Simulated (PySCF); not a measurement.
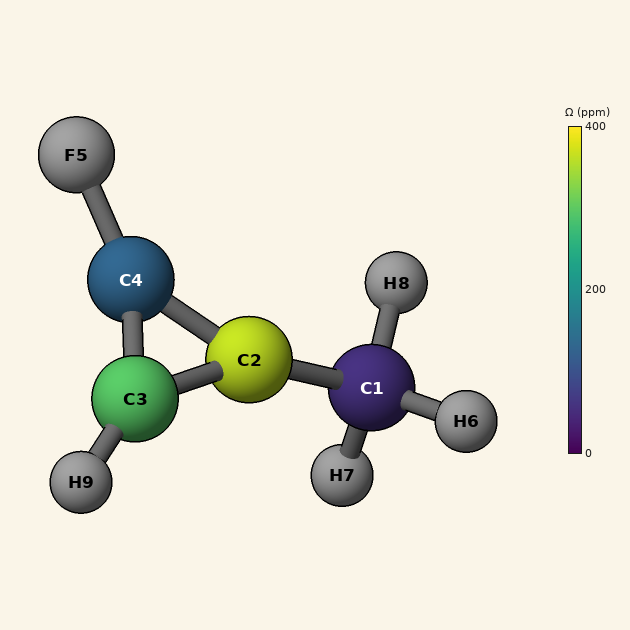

The C atoms are coloured by the span of their shielding tensor. Charge +1, singlet. Geometry: a frame of a GFN2-xTB molecular-dynamics simulation, not a minimum. Properties computed with GIAO PBE0/pcSseg-1 NMR shielding, non-relativistic, gas phase (PySCF 2.14.0). Principal shieldings σ11 ≤ σ22 ≤ σ33, span Ω = σ33 − σ11, skew κ = 3(σiso − σ22)/Ω.

### Which C atom has the most anisotropic shielding?

C2, with a span of 363 ppm.

Give the shielding tensors of the C atoms.

```csv
atom,σ11,σ22,σ33,σiso,Ω,κ
C1,136.8,173.0,193.6,167.8,56.8,−0.27
C2,−179.5,−32.6,183.3,−9.6,362.8,0.19
C3,−115.3,4.3,180.4,23.2,295.7,0.19
C4,−40.5,−37.6,89.5,3.8,130.0,0.96
```

Shieldings and span in ppm.

The PBE0/pcSseg-1 NMR shielding run behind this (9 atoms in its input) took 4.3 s (wall time) on one thread (processor not recorded).
